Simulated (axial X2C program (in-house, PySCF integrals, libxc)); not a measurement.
# RbMg: from the state search to constants

What are the state, bond length, wavenumber and bond energy of RbMg, and what does spin–orbit coupling change?

Computed with an in-house X2C program for linear molecules on PySCF integrals. Level: all-electron X2C, Rb dyall-cv3z, Mg dyall-cv3z.

All values are calculated.

### 1 The job

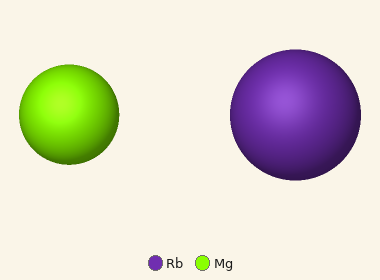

The two atoms at 3.490 Å (rubidium purple, magnesium green).

task.json reads:

```json
{
 "zs": [
  37,
  12
 ],
 "q": 0,
 "bas": [
  "dyall-cv3z",
  "dyall-cv3z"
 ],
 "levels": [
  "PBE0",
  "HF",
  "LDA"
 ],
 "cc": true,
 "r0": 3.49,
 "thr": -2.0,
 "nmax": 90,
 "npts": 10,
 "nst": 2,
 "ntry": 6
}
```

Keys: zs atomic numbers; q charge; bas basis sets; levels methods (HF also brings MP2); cc coupled cluster on or off; r0 starting distance in Å; thr threshold in hartree for freezing inner shells (an s shell follows its p shell); nmax most natural virtual spinors; npts points asked for on the curve; nst determinants followed; ntry starts of the search.

Launch:

```
$ python so2c.py task.json out
```

Spin-free means the one-electron spin-free X2C Hamiltonian; two-component (2c) means X2C with spin–orbit coupling and atomic mean-field two-electron Coulomb and Gaunt terms. Basis: Rb dyall-cv3z contracted to [12s13p8d4f1g], Mg dyall-cv3z contracted to [9s8p6d3f]; Gaussian nuclei, density fitting. Masses: Rb 84.912 u, Mg 23.985 u.

Notation: σ, π±, δ± give the projection m of an orbital's angular momentum (0, ±1, ±2), α and β its spin, Λ and M_S the sums; ω is the projection of a spinor's total angular momentum and Ω the sum. Logs are in hartree.

The results follow Hamiltonian by Hamiltonian and level by level.

### 2 State search with PBE0

PBE0 moves the distance from 3.490 Å to 4.132 Å and compares determinants there.

Spin-free determinants:

```
ΔE (eV)             state                        open shells
   0.00  M_S = 1/2, Λ = 0           beyond closed shells: σα
   1.02  M_S = 1/2, Λ = 1          beyond closed shells: π+α
   2.39  M_S = 3/2, Λ = 1  beyond closed shells: 2 × σα, π+α
   2.60  M_S = 1/2, Λ = 2          beyond closed shells: δ+α
   2.79  M_S = 3/2, Λ = 0       beyond closed shells: 3 × σα
   3.11  M_S = 1/2, Λ = 1  beyond closed shells: 2 × σα, π+β
```

Two-component determinants:

```json
{"ΔE (eV)": "0.00", "state": "Ω = 1/2", "open shells": "excess of +ω over −ω: ω = 1/2"}
{"ΔE (eV)": "1.02", "state": "Ω = 3/2", "open shells": "excess of +ω over −ω: ω = 3/2"}
{"ΔE (eV)": "2.40", "state": "Ω = 5/2", "open shells": "excess of +ω over −ω: 2 × ω = 1/2, ω = 3/2"}
{"ΔE (eV)": "2.60", "state": "Ω = 5/2", "open shells": "excess of +ω over −ω: ω = 5/2"}
{"ΔE (eV)": "2.79", "state": "Ω = 3/2", "open shells": "excess of +ω over −ω: 3 × ω = 1/2"}
{"ΔE (eV)": "3.11", "state": "Ω = 1/2", "open shells": "excess of +ω over −ω: 2 × ω = -1/2, ω = 3/2"}
{"ΔE (eV)": "4.93", "state": "Ω = 7/2", "open shells": "excess of +ω over −ω: 2 × ω = 1/2, ω = 5/2"}
```

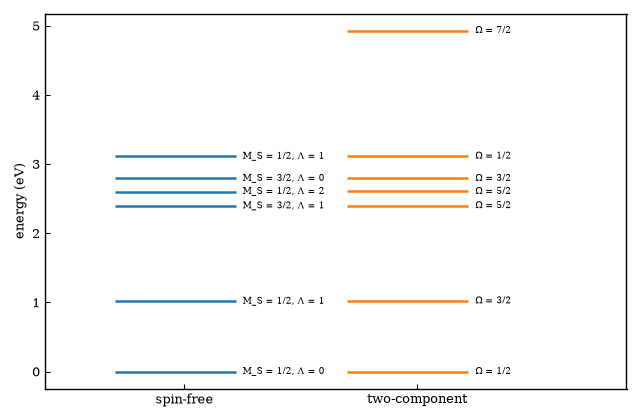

The determinants found, each set from its own lowest.

### 3 PBE0, spin-free

State followed: M_S = 1/2, Λ = 0 (beyond closed shells: σα). The scan is laid around 4.132 Å, a first estimate of the minimum, and this SCF restarts from the orbitals of the search.

Output at 4.132 Å:

```text
spin-free X2C-1e  PBE0
basis functions 212  fitting functions 982  grid points 5089
iter        total energy     max residual
   1      -3181.010244365     2.42e-05
   2      -3181.010244368     1.55e-05
converged
one-electron -4525.96979005  Coulomb 1405.78766642  exact exchange -28.93329187  xc functional -88.75704611  nuclear repulsion 56.86221724
```

Along the bond, energies from the lowest point:

| R (Å) | E (eV) | μ (D) | HOMO (eV) | LUMO (eV) | iterations |
| --- | --- | --- | --- | --- | --- |
| 3.595 | 0.0643 | -1.95 | -2.80 | -1.28 | 9 |
| 3.760 | 0.0244 | -2.03 | -2.82 | -1.30 | 9 |
| 3.884 | 0.0084 | -2.05 | -2.83 | -1.32 | 9 |
| 4.008 | 0.0011 | -2.05 | -2.84 | -1.34 | 9 |
| 4.132 | 0.0000 | -2.04 | -2.85 | -1.35 | 2 |
| 4.277 | 0.0041 | -1.99 | -2.86 | -1.36 | 9 |
| 4.421 | 0.0121 | -1.94 | -2.87 | -1.38 | 9 |
| 4.607 | 0.0254 | -1.84 | -2.88 | -1.39 | 9 |
| 4.834 | 0.0435 | -1.70 | -2.89 | -1.39 | 9 |
| 5.165 | 0.0691 | -1.46 | -2.90 | -1.39 | 10 |

Dipoles are positive if Mg is the positive end.

Outer orbitals at the reference distance:

```
symmetry  occupied  ε (eV)              atomic character
      σα       yes  -34.83                     100% Rb s
      σβ       yes  -34.77                     100% Rb s
     π+α       yes  -17.74                     100% Rb p
     π-α       yes  -17.74                     100% Rb p
      σα       yes  -17.71                     100% Rb p
     π+β       yes  -17.67                     100% Rb p
     π-β       yes  -17.67                     100% Rb p
      σβ       yes  -17.64                     100% Rb p
      σα       yes   -5.47    80% Mg s, 8% Rb p, 8% Rb s
      σβ       yes   -5.26    80% Mg s, 9% Rb p, 6% Rb s
      σα       yes   -2.85   65% Rb s, 28% Mg p, 4% Mg s
      σβ        no   -1.35   58% Rb s, 36% Mg p, 4% Mg s
      σα        no   -1.02  46% Mg p, 34% Rb p, 18% Rb s
     π+α        no   -0.99   60% Mg p, 35% Rb p, 5% Rb d
     π-α        no   -0.99   60% Mg p, 35% Rb p, 5% Rb d
```

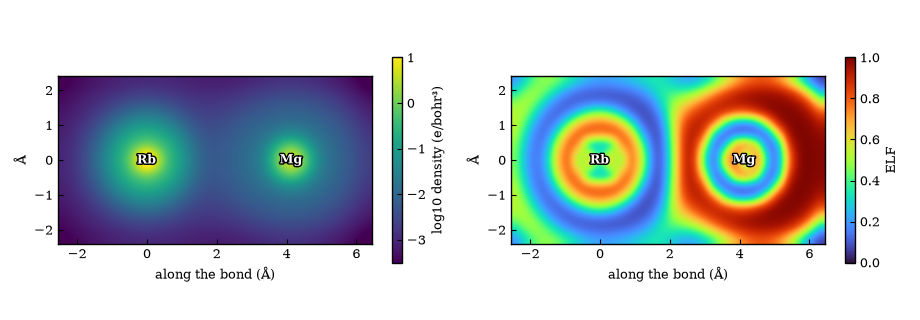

PBE0 fields in a plane through the axis, from a grid of 0.3 Å; Rb lies at z = 0 and Mg at z = 4.132 Å; the ELF is damped to zero where the density is low.

Re = 4.095 Å, ωe = 67.6 cm⁻¹, ωexe = 0.836 cm⁻¹, Be = 0.05374 cm⁻¹, De = 0.146 eV, μ = -2.04 D.

### 4 HF, spin-free

Output at 4.132 Å:

```text
spin-free X2C-1e  HF
basis functions 212  fitting functions 982  grid points 5089
iter        total energy     max residual
   1      -3179.053073868     2.50e-01
   2      -3179.070441119     5.62e-03
   3      -3179.071137396     5.90e-03
   4      -3179.071441849     4.14e-03
   5      -3179.071595835     1.30e-03
   6      -3179.071655207     1.02e-03
   7      -3179.071677650     6.51e-04
   8      -3179.071690567     3.25e-04
   9      -3179.071701226     3.93e-04
  10      -3179.071707965     3.97e-04
  11      -3179.071711010     1.50e-04
  12      -3179.071711938     6.34e-05
  13      -3179.071712150     4.85e-05
  14      -3179.071712194     1.99e-05
  15      -3179.071712201     5.40e-06
  16      -3179.071712202     2.40e-06
converged
one-electron -4525.45991597  Coulomb 1405.32779106  exact exchange -115.80180453  xc functional 0.00000000  nuclear repulsion 56.86221724
```

No constants are quoted: the lowest point is the long end of the scan.

### 5 LDA, spin-free

Output at 4.132 Å:

```text
spin-free X2C-1e  LDA
basis functions 212  fitting functions 982  grid points 5089
iter        total energy     max residual
   1      -3176.459312803     3.71e-01
   2      -3176.470911628     1.25e-02
   3      -3176.471129811     1.70e-02
   4      -3176.471325595     7.09e-04
   5      -3176.471327882     4.19e-04
   6      -3176.471329190     8.59e-05
   7      -3176.471329314     5.08e-05
   8      -3176.471329339     2.06e-05
   9      -3176.471329342     1.40e-05
converged
one-electron -4525.52468197  Coulomb 1405.24572698  exact exchange 0.00000000  xc functional -113.05459159  nuclear repulsion 56.86221724
```

Re = 3.919 Å, ωe = 77.8 cm⁻¹, ωexe = 0.944 cm⁻¹, Be = 0.0587 cm⁻¹, De = 0.224 eV, μ = -1.56 D.

### 6 MP2 and beyond, spin-free

Correlated methods: 11 electrons correlated (frozen shells, counted by type: Rb 3 s, 2 p, 1 d; Mg 2 s, 1 p), 307 virtual spinors in MP2, 89 natural virtuals in coupled cluster.

Output of the correlated part at 4.132 Å:

```text
correlated 11  virtual 307  natural virtual 89  E(MP2) -0.222031487  MP2 remainder -0.008038884
iter   CCSD correlation   residual
   1     -0.232273771   1.35e-01
   2     -0.240597089   6.38e-02
   3     -0.240937496   2.33e-02
   4     -0.241188481   9.52e-03
   5     -0.241332807   4.22e-03
   6     -0.241359474   1.48e-03
   7     -0.241368493   6.72e-04
   8     -0.241366734   3.68e-04
   9     -0.241367770   1.79e-04
  10     -0.241368740   4.98e-05
  11     -0.241368976   1.90e-05
  12     -0.241369152   7.13e-06
  13     -0.241369210   3.14e-06
  14     -0.241369264   1.61e-06
  15     -0.241369294   8.44e-07
  16     -0.241369304   3.67e-07
(T) -0.006643868  T1 0.0396  D1 0.0908  max T2 0.117
```

T1 in the output is the amplitude norm over the root of the electron number; divide by √2 for the Lee–Taylor value.

MP2: No constants are quoted: too few points lie around the minimum for a second fit to confirm the first.

CCSD: No constants are quoted: too few points lie around the minimum for a second fit to confirm the first.

CCSD(T): No constants are quoted: too few points lie around the minimum for a second fit to confirm the first.

### 7 A higher determinant, spin-free

State: M_S = 1/2, Λ = 1 (beyond closed shells: π+α).

Output at the reference distance:

```text
spin-free X2C-1e  PBE0
basis functions 212  fitting functions 982  grid points 5089
iter        total energy     max residual
   1      -3180.972937432     4.47e-05
   2      -3180.972937482     3.42e-05
   3      -3180.972937505     7.59e-06
   4      -3180.972937507     4.63e-06
converged
one-electron -4524.51727638  Coulomb 1404.35767788  exact exchange -28.93048843  xc functional -88.74506782  nuclear repulsion 56.86221724
```

| R (Å) | E above the lowest PBE0 point (eV) |
| --- | --- |
| 3.595 | 0.814 |
| 3.760 | 0.863 |
| 3.884 | 0.909 |
| 4.008 | 0.961 |
| 4.132 | 1.015 |
| 4.277 | 1.079 |
| 4.421 | 1.142 |
| 4.607 | 1.217 |
| 4.834 | 1.298 |

No constants are quoted: the lowest point is the short end of the scan.

### 8 The spin-free curves together

Energy (eV) of the followed determinant, spin-free, from each level's lowest point:

| R (Å) | PBE0 | HF | MP2 | CCSD | CCSD(T) | LDA |
| --- | --- | --- | --- | --- | --- | --- |
| 3.595 | 0.064 | 0.209 | 0.110 | n/a | n/a | 0.029 |
| 3.760 | 0.024 | 0.137 | 0.064 | 0.055 | 0.042 | 0.006 |
| 3.884 | 0.008 | 0.100 | 0.041 | 0.032 | 0.022 | 0.000 |
| 4.008 | 0.001 | 0.072 | 0.026 | 0.017 | 0.010 | 0.001 |
| 4.132 | 0.000 | 0.052 | 0.016 | 0.007 | 0.003 | 0.007 |
| 4.277 | 0.004 | 0.035 | 0.009 | 0.002 | 0.000 | 0.019 |
| 4.421 | 0.012 | 0.023 | 0.004 | 0.000 | 0.001 | 0.033 |
| 4.607 | 0.025 | 0.013 | 0.001 | 0.001 | 0.005 | 0.053 |
| 4.834 | 0.044 | 0.006 | 0.000 | n/a | n/a | 0.077 |
| 5.165 | 0.069 | 0.000 | 0.001 | n/a | n/a | 0.110 |

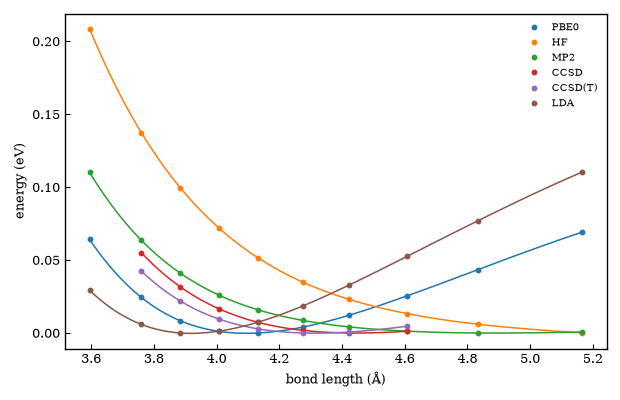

Curves of the followed state, spin-free, each from its own lowest point.

### 9 PBE0, 2c

State followed: Ω = 1/2 (excess of +ω over −ω: ω = 1/2). The scan is laid around 4.132 Å, a first estimate of the minimum, and this SCF restarts from the orbitals of the search.

Output at 4.132 Å:

```text
two-component X2C + atomic mean field  PBE0
basis functions 212  fitting functions 982  grid points 5089
iter        total energy     max residual
   1      -3179.907652106     4.88e-05
   2      -3179.907652107     5.66e-06
converged
one-electron -4523.07414966  Coulomb 1405.17973541  exact exchange -28.92175776  xc functional -88.72196288  nuclear repulsion 56.86221724  atomic mean-field constant -1.23173446
```

Along the bond, energies from the lowest point:

| R (Å) | E (eV) | μ (D) | HOMO (eV) | LUMO (eV) | iterations |
| --- | --- | --- | --- | --- | --- |
| 3.595 | 0.0642 | -1.95 | -2.80 | -1.28 | 9 |
| 3.760 | 0.0244 | -2.02 | -2.82 | -1.30 | 9 |
| 3.884 | 0.0084 | -2.05 | -2.83 | -1.32 | 9 |
| 4.008 | 0.0011 | -2.05 | -2.84 | -1.34 | 9 |
| 4.132 | 0.0000 | -2.03 | -2.85 | -1.35 | 2 |
| 4.277 | 0.0041 | -1.99 | -2.86 | -1.36 | 9 |
| 4.421 | 0.0121 | -1.93 | -2.87 | -1.38 | 9 |
| 4.607 | 0.0254 | -1.84 | -2.89 | -1.39 | 9 |
| 4.834 | 0.0435 | -1.69 | -2.89 | -1.39 | 9 |
| 5.165 | 0.0690 | -1.45 | -2.90 | -1.39 | 10 |

Dipoles are positive if Mg is the positive end.

Outer spinors at the reference distance:

| ω | occupied | ε (eV) | atomic character | λ mixture |
| --- | --- | --- | --- | --- |
| 1/2 | yes | -34.84 | 100% Rb s | 100% σ |
| -1/2 | yes | -34.78 | 100% Rb s | 100% σ |
| -1/2 | yes | -18.29 | 100% Rb p | 72% π, 28% σ |
| 1/2 | yes | -18.26 | 100% Rb p | 65% π, 35% σ |
| 3/2 | yes | -17.44 | 100% Rb p | 100% π |
| 1/2 | yes | -17.40 | 100% Rb p | 65% σ, 35% π |
| -3/2 | yes | -17.37 | 100% Rb p | 100% π |
| -1/2 | yes | -17.37 | 100% Rb p | 72% σ, 28% π |
| 1/2 | yes | -5.47 | 80% Mg s, 8% Rb p, 8% Rb s | 100% σ |
| -1/2 | yes | -5.26 | 80% Mg s, 9% Rb p, 6% Rb s | 100% σ |
| 1/2 | yes | -2.85 | 65% Rb s, 28% Mg p, 4% Mg s | 100% σ |
| -1/2 | no | -1.35 | 58% Rb s, 36% Mg p, 4% Mg s | 100% σ |
| 1/2 | no | -1.02 | 46% Mg p, 34% Rb p, 18% Rb s | 100% σ |
| -1/2 | no | -0.99 | 60% Mg p, 35% Rb p, 5% Rb d | 100% π |
| 3/2 | no | -0.98 | 61% Mg p, 34% Rb p, 5% Rb d | 100% π |

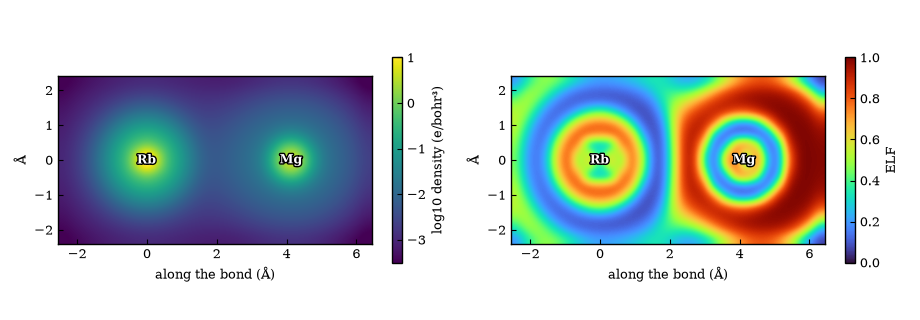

PBE0 fields in a plane through the axis, from a grid of 0.3 Å; Rb lies at z = 0 and Mg at z = 4.132 Å; the ELF is damped to zero where the density is low.

Re = 4.095 Å, ωe = 67.6 cm⁻¹, ωexe = 0.836 cm⁻¹, Be = 0.05374 cm⁻¹, De = 0.146 eV, μ = -2.04 D.

### 10 HF, 2c

The SCF at the reference distance of 4.132 Å:

```text
two-component X2C + atomic mean field  HF
basis functions 212  fitting functions 982  grid points 5089
iter        total energy     max residual
   1      -3177.950962511     2.58e-01
   2      -3177.968323352     5.61e-03
   3      -3177.969020163     6.10e-03
   4      -3177.969324455     4.14e-03
   5      -3177.969478376     1.31e-03
   6      -3177.969537730     1.05e-03
   7      -3177.969560164     6.73e-04
   8      -3177.969573076     3.25e-04
   9      -3177.969583733     4.05e-04
  10      -3177.969590468     4.11e-04
  11      -3177.969593507     1.55e-04
  12      -3177.969594433     6.33e-05
  13      -3177.969594646     5.01e-05
  14      -3177.969594691     2.07e-05
  15      -3177.969594698     5.52e-06
  16      -3177.969594699     2.81e-06
converged
one-electron -4522.56478549  Coulomb 1404.72040396  exact exchange -115.75569595  xc functional 0.00000000  nuclear repulsion 56.86221724  atomic mean-field constant -1.23173446
```

No constants are quoted: the lowest point is the long end of the scan.

### 11 LDA, 2c

Output at 4.132 Å:

```text
two-component X2C + atomic mean field  LDA
basis functions 212  fitting functions 982  grid points 5089
iter        total energy     max residual
   1      -3175.357743357     3.71e-01
   2      -3175.369344144     1.25e-02
   3      -3175.369562290     1.70e-02
   4      -3175.369758088     7.10e-04
   5      -3175.369760368     4.19e-04
   6      -3175.369761679     8.60e-05
   7      -3175.369761803     5.13e-05
   8      -3175.369761828     1.90e-05
   9      -3175.369761831     1.45e-05
converged
one-electron -4522.62906250  Coulomb 1404.63780070  exact exchange 0.00000000  xc functional -113.00898281  nuclear repulsion 56.86221724  atomic mean-field constant -1.23173446
```

Re = 3.919 Å, ωe = 77.8 cm⁻¹, ωexe = 0.945 cm⁻¹, Be = 0.0587 cm⁻¹, De = 0.224 eV, μ = -1.56 D.

### 12 Correlated methods, 2c

Correlated methods: 11 electrons correlated (frozen shells, counted by type: Rb 3 s, 2 p, 1 d; Mg 2 s, 1 p), 307 virtual spinors in MP2, 90 natural virtuals in coupled cluster.

Output of the correlated part at 4.132 Å:

```text
correlated 11  virtual 307  natural virtual 90  E(MP2) -0.222028924  MP2 remainder -0.007878359
iter   CCSD correlation   residual
   1     -0.232421733   1.35e-01
   2     -0.240745899   6.38e-02
   3     -0.241086078   2.33e-02
   4     -0.241336109   9.53e-03
   5     -0.241480944   4.23e-03
   6     -0.241507397   1.49e-03
   7     -0.241516402   6.74e-04
   8     -0.241514732   3.69e-04
   9     -0.241515745   1.80e-04
  10     -0.241516728   4.99e-05
  11     -0.241516958   1.90e-05
  12     -0.241517133   7.13e-06
  13     -0.241517191   3.14e-06
  14     -0.241517245   1.61e-06
  15     -0.241517275   8.45e-07
  16     -0.241517285   3.66e-07
(T) -0.006668963  T1 0.0396  D1 0.0907  max T2 0.117
```

MP2: No constants are quoted: too few points lie around the minimum for a second fit to confirm the first.

CCSD: No constants are quoted: too few points lie around the minimum for a second fit to confirm the first.

CCSD(T): No constants are quoted: too few points lie around the minimum for a second fit to confirm the first.

### 13 A higher determinant, 2c

State: Ω = 3/2 (excess of +ω over −ω: ω = 3/2).

Output at the reference distance:

```text
two-component X2C + atomic mean field  PBE0
basis functions 212  fitting functions 982  grid points 5089
iter        total energy     max residual
   1      -3179.870118872     1.34e-05
   2      -3179.870118874     1.12e-05
converged
one-electron -4521.61549293  Coulomb 1403.74398993  exact exchange -28.91900062  xc functional -88.71009803  nuclear repulsion 56.86221724  atomic mean-field constant -1.23173446
```

| R (Å) | E above the lowest PBE0 point (eV) |
| --- | --- |
| 3.595 | 0.820 |
| 3.760 | 0.869 |
| 3.884 | 0.915 |
| 4.008 | 0.967 |
| 4.132 | 1.021 |
| 4.277 | 1.086 |
| 4.421 | 1.149 |
| 4.607 | 1.224 |
| 4.834 | 1.306 |

No constants are quoted: the lowest point is the short end of the scan.

### 14 The 2c curves together

Energy (eV) of the followed determinant, 2c, from each level's lowest point:

| R (Å) | PBE0 | HF | MP2 | CCSD | CCSD(T) | LDA |
| --- | --- | --- | --- | --- | --- | --- |
| 3.595 | 0.064 | 0.209 | 0.110 | n/a | n/a | 0.029 |
| 3.760 | 0.024 | 0.138 | 0.064 | 0.056 | 0.043 | 0.006 |
| 3.884 | 0.008 | 0.100 | 0.041 | 0.032 | 0.023 | 0.000 |
| 4.008 | 0.001 | 0.072 | 0.026 | 0.017 | 0.010 | 0.001 |
| 4.132 | 0.000 | 0.052 | 0.016 | 0.008 | 0.003 | 0.007 |
| 4.277 | 0.004 | 0.035 | 0.009 | 0.002 | 0.000 | 0.019 |
| 4.421 | 0.012 | 0.023 | 0.004 | 0.000 | 0.000 | 0.033 |
| 4.607 | 0.025 | 0.013 | 0.001 | 0.001 | 0.004 | 0.053 |
| 4.834 | 0.043 | 0.006 | 0.000 | n/a | n/a | 0.077 |
| 5.165 | 0.069 | 0.000 | 0.001 | n/a | n/a | 0.110 |

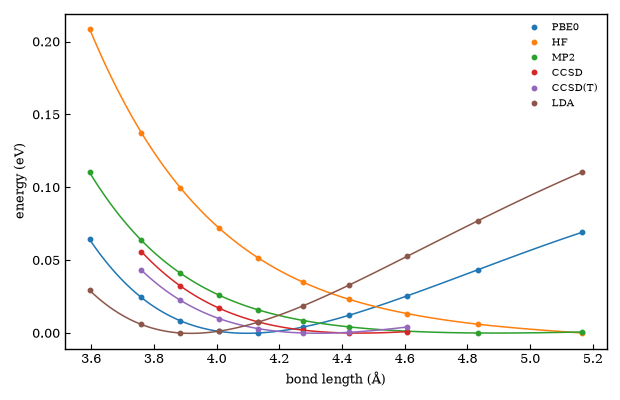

Curves of the followed state, 2c, each from its own lowest point.

Time for the job: 3 min (1 thread of Intel Xeon at 2.60GHz (Ice Lake), shared host); peak memory 0.76 GiB.

### 15 Results

Lowest determinant that the search found at its distance, spin-free: M_S = 1/2, Λ = 0 (beyond closed shells: σα).

Lowest determinant that the search found at its distance, 2c: Ω = 1/2 (excess of +ω over −ω: ω = 1/2).

```csv
Hamiltonian,level,Re (Å),ωe (cm⁻¹),De (eV),μ (D)
spin-free,PBE0,4.095,67.6,0.146,-2.04
spin-free,LDA,3.919,77.8,0.224,-1.56
2c,PBE0,4.095,67.6,0.146,-2.04
2c,LDA,3.919,77.8,0.224,-1.56
```

Dipoles are positive if Mg is the positive end. No constants: spin-free HF (the lowest point is the long end of the scan); spin-free MP2 (too few points lie around the minimum for a second fit to confirm the first); spin-free CCSD (too few points lie around the minimum for a second fit to confirm the first); spin-free CCSD(T) (too few points lie around the minimum for a second fit to confirm the first); 2c HF (the lowest point is the long end of the scan); 2c MP2 (too few points lie around the minimum for a second fit to confirm the first); 2c CCSD (too few points lie around the minimum for a second fit to confirm the first); 2c CCSD(T) (too few points lie around the minimum for a second fit to confirm the first).

Time per point (s) on 1 thread of Intel Xeon at 2.60GHz (Ice Lake), shared host (2c runs); the times are rough: PBE0 0.8, LDA 0.37.

In words: At PBE0, going from spin-free to two-component changes Re by 0 mÅ, ωe by 0.0 %, which is small (part of it comes from the scalar share of the two-electron terms). De moves by 0.00 eV; both De rest on single-determinant atoms, which can miss part of an open shell's spin–orbit lowering.

De refers to Rb + Mg, each in the lowest determinant found, which need not be this curve's own limit. The state is a single determinant with fixed occupations, the lowest that a limited PBE0 search found. Dissociation energies refer to the lowest single-determinant-based atoms at the same level and basis. Density functionals use the spin component along the axis (collinear).
